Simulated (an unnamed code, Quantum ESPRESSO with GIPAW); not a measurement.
# What ³¹P NMR sees of each atom in Na₆B₄P₈O₂₉ glass

The model of borophosphate glass has 47 atoms (Na₆B₄P₈O₂₉). It was melted and quenched by classical molecular dynamics and then relaxed with PBE. Each point is one P atom, with its shielding from a GIPAW calculation (PBE, Quantum ESPRESSO), turned into a shift against 85 % H₃PO₄ in water by a line through measured crystals, and the mean angle at its bridging oxygens. Qⁿ stands for a tetrahedron with n bridging oxygens.

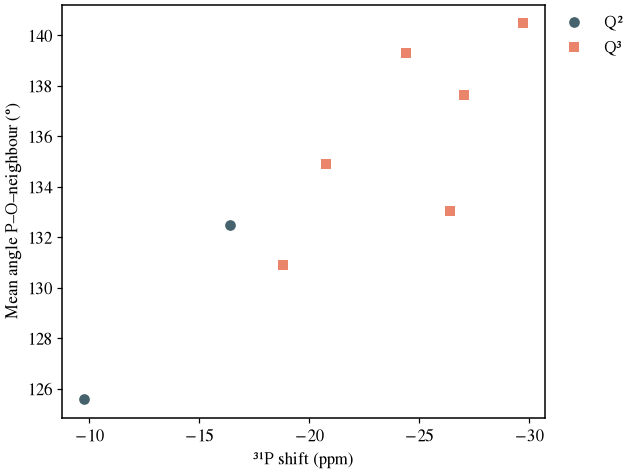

Q² averages −13.1 ppm and Q³ −24.5 ppm. The two don't overlap on this axis. Within each kind the shift falls as the angle opens, by 0.79 ppm a degree (correlation −0.72). With so few atoms and so fast a quench the model tells how the surroundings show in the spectrum, not how common each is in a real glass.

Measured cost of this study's runs, whether or not they are used above (PBE, Na6B4P8O29, 47 atoms), on shared hosts:

| program | run | k-mesh | cutoff | hardware | wall time |
| --- | --- | --- | --- | --- | --- |
| unnamed code | cell relaxation | 2×2×2 | 420 eV | 4 threads of Arm Neoverse V1 | 8.1 min |
| unnamed code | SCF and fields at the nuclei | 2×2×2 | 420 eV | 4 threads of Arm Neoverse V1 | 37 s |

Each time is that of one step. Some steps read the files of earlier runs, which need not all be listed here.

[This study's Quantum ESPRESSO runs used a patched development version (8.0dev).]
